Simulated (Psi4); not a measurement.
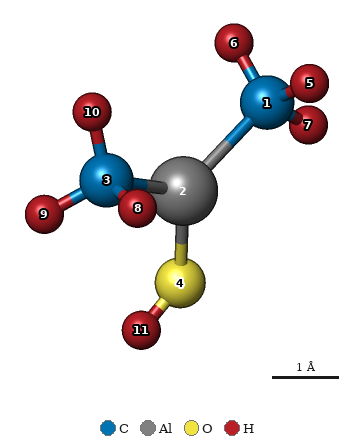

*The structure as given in the input (ball-and-stick view, seen at a tilt; atoms are numbered from 1 in the order of the input). Sticks mark near contacts.*

Bond lengths as drawn: Al–C 1.95 Å, Al–O 1.70 Å, C–H 1.09 to 1.10 Å and H–O 0.96 Å.

# Polarizability calculation of C₂H₇AlO

System: C₂H₇AlO.
Method: PBE0/cc-pVTZ, RKS (Psi4 1.11).

The geometry comes from this level: PBE0-D4/def2-TZVP.

## Input (c2h7alo.inp)
```
memory 1600 MB

molecule molecule1 {
  0 1
  C     -0.015900     1.513700    -1.055700
  Al    -0.229400    -0.242300    -0.246600
  C      0.537500    -0.754200     1.475800
  O     -1.135900    -1.369900    -1.148400
  H      1.037800     1.807200    -1.105000
  H     -0.523000     2.283700    -0.464200
  H     -0.425500     1.548200    -2.067700
  H      1.530400    -1.197100     1.337200
  H     -0.068800    -1.495100     2.004500
  H      0.667000     0.108000     2.136200
  H     -1.308600    -2.259500    -0.845500
  symmetry c1
}

set {
  basis                cc-pVTZ
  reference            rks
  puream               true
  scf_type             df
  dft_radial_points    99
  dft_spherical_points 590
}

e, wfn = properties("pbe0", properties=['dipole_polarizabilities'], return_wfn=True)
print_variables()
```

Run as:
```bash
psi4 -i c2h7alo.inp -o c2h7alo.out -n 1
```

## What the program printed
```
Psi4 1.11 release

   => Loading Basis Set <=

    Name: CC-PVTZ
    Role: ORBITAL
    Keyword: BASIS

         ---------------------------------------------------------
                                   SCF
                              RKS Reference
                        1 Threads,   1525 MiB Core
         ---------------------------------------------------------

  ==> Geometry <==

    Molecular point group: c1
    Full point group: C1

    Geometry (in Angstrom), charge = 0, multiplicity = 1:

       Center              X                  Y                   Z               Mass
    ------------   -----------------  -----------------  -----------------  -----------------
         C            0.216198987555     1.764046194428    -0.799352537618    12.000000000000
         AL           0.002698987555     0.008046194428     0.009747462382    26.981538530000
         C            0.769598987555    -0.503853805572     1.732147462382    12.000000000000
         O           -0.903801012445    -1.119553805572    -0.892052537618    15.994914619570
         H            1.269898987555     2.057546194428    -0.848652537618     1.007825032230
         H           -0.290901012445     2.534046194428    -0.207852537618     1.007825032230
         H           -0.193401012445     1.798546194428    -1.811352537618     1.007825032230
         H            1.762498987555    -0.946753805572     1.593547462382     1.007825032230
         H            0.163298987555    -1.244753805572     2.260847462382     1.007825032230
         H            0.899098987555     0.358346194428     2.392547462382     1.007825032230
         H           -1.076501012445    -2.009153805572    -0.589152537618     1.007825032230

  Running in c1 symmetry.

  Rotational constants: A =      0.19935  B =      0.16598  C =      0.09369 [cm^-1]
  Rotational constants: A =   5976.25528  B =   4975.92339  C =   2808.74894 [MHz]
  Nuclear repulsion =  154.609069676539661

  Charge       = 0
  Multiplicity = 1
  Electrons    = 40
  Nalpha       = 20
  Nbeta        = 20

  ==> Algorithm <==

  SCF Algorithm Type is DF.
  DIIS enabled.
  MOM disabled.
  Fractional occupation disabled.
  Guess Type is SAD.
  Energy threshold   = 1.00e-06
  Density threshold  = 1.00e-06
  Integral threshold = 1.00e-12

  ==> Primary Basis <==

  Basis Set: CC-PVTZ
    Blend: CC-PVTZ
    Number of shells: 84
    Number of basis functions: 222
    Number of Cartesian functions: 249
    Spherical Harmonics?: true
    Max angular momentum: 3

  ==> DFT Potential <==

   => LibXC <=

    Version 7.1.2

   => Composite Functional: PBE0 <=

    PBE0 Hyb-GGA Exchange-Correlation Functional

    Deriv               =              1
    GGA                 =           TRUE
    Meta                =          FALSE

    Exchange Hybrid     =           TRUE
    MP2 Hybrid          =          FALSE

   => Exchange Functionals <=

    0.7500   Perdew, Burke & Ernzerhof

   => Exact (HF) Exchange <=

    0.2500               HF

   => Correlation Functionals <=

    1.0000   Perdew, Burke & Ernzerhof

   => LibXC Density Thresholds  <==

    XC_HYB_GGA_XC_PBEH:  1.00E-15

   => Molecular Quadrature <=

    Radial Scheme          =       TREUTLER
    Pruning Scheme         =           NONE
    Nuclear Scheme         =       TREUTLER

    Blocking Scheme        =         OCTREE
    BS radius alpha        =              1
    Pruning alpha          =              1
    Radial Points          =             99
    Spherical Points       =            590
    Total Points           =         609945
    Total Blocks           =           4276
    Max Points             =            256
    Max Functions          =            219
    Weights Tolerance      =       1.00E-15

   => Loading Basis Set <=

    Name: (CC-PVTZ AUX)
    Role: JKFIT
    Keyword: DF_BASIS_SCF

  ==> Integral Setup <==

  DFHelper Memory: AOs need 0.208 GiB; user supplied 0.208 GiB.
  SCF_SUBTYPE=INCORE selected. In-core MEM_DF algorithm will be used.
  Using in-core AOs.

  ==> MemDFJK: Density-Fitted J/K Matrices <==

    J tasked:                   Yes
    K tasked:                   Yes
    wK tasked:                   No
    Memory [MiB]:               212
    Algorithm:                 Core
    Schwarz Cutoff:           1E-12
    Mask sparsity (%):       6.5417
    Fitting Condition:        1E-10

   => Auxiliary Basis Set <=

  Basis Set: (CC-PVTZ AUX)
    Blend: CC-PVTZ-JKFIT
    Number of shells: 182
    Number of basis functions: 568
    Number of Cartesian functions: 678
    Spherical Harmonics?: true
    Max angular momentum: 4

  Cached 33.3% of DFT collocation blocks in 0.877 [GiB].

  Minimum eigenvalue in the overlap matrix is 1.3435052561E-03.
  Reciprocal condition number of the overlap matrix is 1.9106063273E-04.
    Using symmetric orthogonalization.

  ==> Pre-Iterations <==

  SCF Guess: Superposition of Atomic Densities via on-the-fly atomic UHF (no occupation information).

   -------------------------
    Irrep   Nso     Nmo
   -------------------------
     A        222     222
   -------------------------
    Total     222     222
   -------------------------

  ==> Iterations <==

                           Total Energy        Delta E     RMS |[F,P]|

   @DF-RKS iter SAD:  -396.86947305992749   -3.96869e+02   0.00000e+00
   @DF-RKS iter   1:  -397.25410094550227   -3.84628e-01   5.58573e-03 DIIS/ADIIS
   @DF-RKS iter   2:  -396.76973359805692    4.84367e-01   7.03248e-03 DIIS/ADIIS
   @DF-RKS iter   3:  -397.88786482237151   -1.11813e+00   1.36586e-03 DIIS/ADIIS
   @DF-RKS iter   4:  -397.91936054219826   -3.14957e-02   3.79210e-04 DIIS/ADIIS
   @DF-RKS iter   5:  -397.92256345503120   -3.20291e-03   3.06859e-05 DIIS
   @DF-RKS iter   6:  -397.92257393528962   -1.04803e-05   7.39446e-06 DIIS
   @DF-RKS iter   7:  -397.92257480908756   -8.73798e-07   1.69290e-06 DIIS
   @DF-RKS iter   8:  -397.92257487904237   -6.99548e-08   6.03004e-07 DIIS
  Energy and wave function converged.

  ==> Post-Iterations <==

   Electrons on quadrature grid:
      Ntotal   =   39.9999991629 ; deviation = -8.371e-07

    Orbital Energies [Eh]
    ---------------------

    Doubly Occupied:

       1A    -56.134903     2A    -19.177265     3A    -10.192597
       4A    -10.188763     5A     -4.152683     6A     -2.687645
       7A     -2.680621     8A     -2.678669     9A     -0.986346
      10A     -0.697909    11A     -0.688394    12A     -0.501257
      13A     -0.405850    14A     -0.404215    15A     -0.397393
      16A     -0.396143    17A     -0.369382    18A     -0.325552
      19A     -0.324159    20A     -0.279383

    Virtual:

      21A      0.003987    22A      0.010656    23A      0.056612
      24A      0.071350    25A      0.099022    26A      0.111979
      27A      0.119528    28A      0.126974    29A      0.137490
      30A      0.150100    31A      0.174630    32A      0.195982
      33A      0.208399    34A      0.215161    35A      0.243053
      36A      0.264202    37A      0.266116    38A      0.292416
      39A      0.312518    40A      0.336442    41A      0.347700
      42A      0.363581    43A      0.378162    44A      0.402156
      45A      0.462216    46A      0.471038    47A      0.473405
      48A      0.480794    49A      0.483668    50A      0.501729
      51A      0.520772    52A      0.524421    53A      0.551858
      54A      0.605291    55A      0.644320    56A      0.666049
      57A      0.671440    58A      0.685004    59A      0.700362
      60A      0.726784    61A      0.735361    62A      0.762811
      63A      0.787920    64A      0.803914    65A      0.822176
      66A      0.828966    67A      0.845874    68A      0.882964
      69A      0.887792    70A      0.893841    71A      0.934356
      72A      0.949414    73A      0.982081    74A      1.017080
      75A      1.035281    76A      1.049909    77A      1.057649
      78A      1.069589    79A      1.092526    80A      1.104606
      81A      1.130595    82A      1.142168    83A      1.173091
      84A      1.195639    85A      1.207506    86A      1.223392
      87A      1.245543    88A      1.261847    89A      1.302690
      90A      1.314162    91A      1.350597    92A      1.362503
      93A      1.370093    94A      1.392714    95A      1.404109
      96A      1.443431    97A      1.461525    98A      1.470539
      99A      1.551559   100A      1.604415   101A      1.613337
     102A      1.643185   103A      1.847216   104A      1.953722
     105A      1.994623   106A      2.116123   107A      2.152181
     108A      2.218026   109A      2.267870   110A      2.280365
     111A      2.302389   112A      2.322167   113A      2.355524
     114A      2.400690   115A      2.436262   116A      2.457283
     117A      2.566802   118A      2.698634   119A      2.736533
     120A      2.748760   121A      2.755727   122A      2.795011
     123A      2.805927   124A      2.827594   125A      2.830616
     126A      2.877995   127A      2.932051   128A      2.940829
     129A      2.953600   130A      3.011086   131A      3.041734
     132A      3.048408   133A      3.068951   134A      3.104458
     135A      3.112605   136A      3.130226   137A      3.155762
     138A      3.194136   139A      3.208533   140A      3.275622
     141A      3.303057   142A      3.317503   143A      3.350261
     144A      3.352510   145A      3.386278   146A      3.422950
     147A      3.433471   148A      3.458620   149A      3.463610
     150A      3.483709   151A      3.508726   152A      3.522198
     153A      3.545492   154A      3.561871   155A      3.592556
     156A      3.623750   157A      3.750766   158A      3.761448
     159A      3.787338   160A      3.803137   161A      3.809569
     162A      3.823446   163A      3.873033   164A      3.876717
     165A      3.929583   166A      3.947911   167A      3.982445
     168A      3.998761   169A      4.010754   170A      4.034896
     171A      4.076319   172A      4.100266   173A      4.130855
     174A      4.134102   175A      4.142164   176A      4.159953
     177A      4.162104   178A      4.222132   179A      4.265831
     180A      4.279342   181A      4.456316   182A      4.525739
     183A      4.572907   184A      4.647238   185A      4.694793
     186A      4.710823   187A      4.715245   188A      4.731178
     189A      4.918732   190A      4.930477   191A      5.005691
     192A      5.045805   193A      5.050319   194A      5.085485
     195A      5.094745   196A      5.102452   197A      5.111674
     198A      5.180831   199A      5.201520   200A      5.213540
     201A      5.224269   202A      5.300784   203A      5.325446
     204A      5.343414   205A      5.376836   206A      5.477326
     207A      5.497717   208A      5.876362   209A      5.889555
     210A      5.905560   211A      5.915206   212A      6.478360
     213A      6.569543   214A      6.589943   215A      6.632237
     216A      6.698550   217A      6.755767   218A      7.129605
     219A      7.325558   220A     11.415765   221A     12.382696
     222A     12.424766

    Final Occupation by Irrep:
              A
    DOCC [    20 ]
    NA   [    20 ]
    NB   [    20 ]

  @DF-RKS Final Energy:  -397.92257487904237

   => Energetics <=

    Nuclear Repulsion Energy =            154.6090696765396615
    One-Electron Energy =                -855.8961520231457598
    Two-Electron Energy =                 334.0463209477162536
    DFT Exchange-Correlation Energy =     -30.6818134801525275
    Empirical Dispersion Energy =           0.0000000000000000
    VV10 Nonlocal Energy =                  0.0000000000000000
    Total Energy =                       -397.9225748790423722

Computation Completed

Properties will be evaluated at   0.000000,   0.000000,   0.000000 [a0]

Properties computed using the PBE0 density matrix

 Multipole Moments:

 ------------------------------------------------------------------------------------
     Multipole            Electronic (a.u.)      Nuclear  (a.u.)        Total (a.u.)
 ------------------------------------------------------------------------------------

 L = 1.  Multiply by 2.5417464519 to convert [e a0] to [Debye]
 Dipole X            :         -2.2108520            2.3686952            0.1578431
 Dipole Y            :         -2.5657694            2.3756650           -0.1901044
 Dipole Z            :         -2.1728877            2.6021500            0.4292623
 Magnitude           :                                                    0.4952982

 ------------------------------------------------------------------------------------

         ---------------------------------------------------------
                       CPSCF Linear Response Solver
         ---------------------------------------------------------

   ==> Requested Responses <==

    Dipole polarizabilities

   ==> Coupled-Perturbed RKS Solver <==

    Maxiter             =         100
    Convergence         =   1.000E-06
    Number of equations =           3
   -----------------------------------------------------
     Iter   Residual RMS      Max RMS  Remain  Time [s]
   -----------------------------------------------------
    Guess      2.466e+00    2.559e+00       3        14
        1      8.261e-01    1.020e+00       3        28
        2      3.275e-01    3.687e-01       3        43
        3      7.881e-02    8.661e-02       3        58
        4      2.377e-02    2.917e-02       3        73
        5      5.981e-03    7.434e-03       3        87
        6      1.279e-03    1.415e-03       3       102
        7      2.633e-04    3.604e-04       3       116
        8      6.449e-05    8.034e-05       3       131
        9      1.595e-05    1.987e-05       3       145
       10      2.721e-06    2.869e-06       3       160
       11      5.800e-07    7.313e-07       0       174
   -----------------------------------------------------

    Solver has converged.

   ==> Response Properties <==

    => Dipole polarizabilities <=

              X          Y          Z
    ----- ---------- ---------- ----------
      X     47.11276    1.29011    3.66059
      Y      1.29010   55.41564   -4.80456
      Z      3.66058   -4.80456   53.99370

	total time  =        219 seconds =       3.65 minutes

  Variable Map:
  ----------------------------------------------------------------------------
  "CURRENT ENERGY"              =>    -397.922574879042
  "CURRENT REFERENCE ENERGY"    =>    -397.922574879042
  "DD SOLVATION ENERGY"         =>       0.000000000000
  "DFT FUNCTIONAL TOTAL ENERGY" =>    -397.922574879042
  "DFT TOTAL ENERGY"            =>    -397.922574879042
  "DFT VV10 ENERGY"             =>       0.000000000000
  "DFT XC ENERGY"               =>     -30.681813480153
  "DIPOLE POLARIZABILITY XX"    =>      47.112763506853
  "DIPOLE POLARIZABILITY XY"    =>       1.290108536045
  "DIPOLE POLARIZABILITY XZ"    =>       3.660586075166
  "DIPOLE POLARIZABILITY YX"    =>       1.290103565874
  "DIPOLE POLARIZABILITY YY"    =>      55.415635853983
  "DIPOLE POLARIZABILITY YZ"    =>      -4.804556682743
  "DIPOLE POLARIZABILITY ZX"    =>       3.660583682931
  "DIPOLE POLARIZABILITY ZY"    =>      -4.804557937794
  "DIPOLE POLARIZABILITY ZZ"    =>      53.993701421144
  "GRID ELECTRONS ALPHA"        =>      19.999999581465
  "GRID ELECTRONS BETA"         =>      19.999999581465
  "GRID ELECTRONS TOTAL"        =>      39.999999162930
  "NUCLEAR REPULSION ENERGY"    =>     154.609069676540
  "ONE-ELECTRON ENERGY"         =>    -855.896152023146
  "PCM POLARIZATION ENERGY"     =>       0.000000000000
  "PE ENERGY"                   =>       0.000000000000
  "SCF ITERATION ENERGY"        =>    -397.922574879042
  "SCF ITERATIONS"              =>       8.000000000000
  "SCF TOTAL ENERGY"            =>    -397.922574879042
  "TWO-ELECTRON ENERGY"         =>     334.046320947716
  "XC GRID RADIAL POINTS"       =>      99.000000000000
  "XC GRID SPHERICAL POINTS"    =>     590.000000000000
  "XC GRID TOTAL POINTS"        =>  609945.000000000000

  Array Variable Map:
  ----------------------------------------------------------------------------
  "PBE0 DIPOLE"                 =>       0.157843124596 ... 0.429262317312 1 by 3
  "SCF DIPOLE"                  =>       0.157843124596 ... 0.429262317312 1 by 3
  "SCF TOTAL ENERGIES"          =>    -396.869473059927 ... -397.922574879042 1 by 9

    Psi4 run time: 0:03:39.81
```

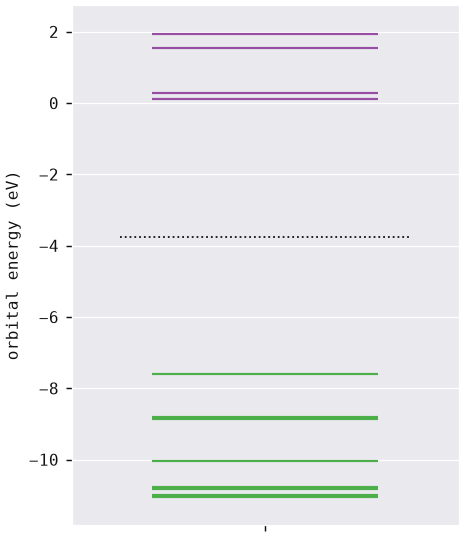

*Orbital energies near the frontier; the dotted line parts filled from empty levels, and levels within 0.02 eV of each other stand side by side.*

Highest filled −7.60 eV, lowest empty 0.11 eV, 7.71 eV apart.

## Results in brief

| quantity | value |
| --- | --- |
| outcome | converged |
| total energy | −397.922575 hartree |
| basis functions | 222 |
| HOMO | −7.60 eV |
| LUMO | 0.11 eV |
| dipole moment | 1.26 D |
| hardware | 1 thread of AMD EPYC (Zen 3), 24 GiB of memory available, shared host |
| wall time | 3.7 min |
| peak memory | 1.4 GiB |
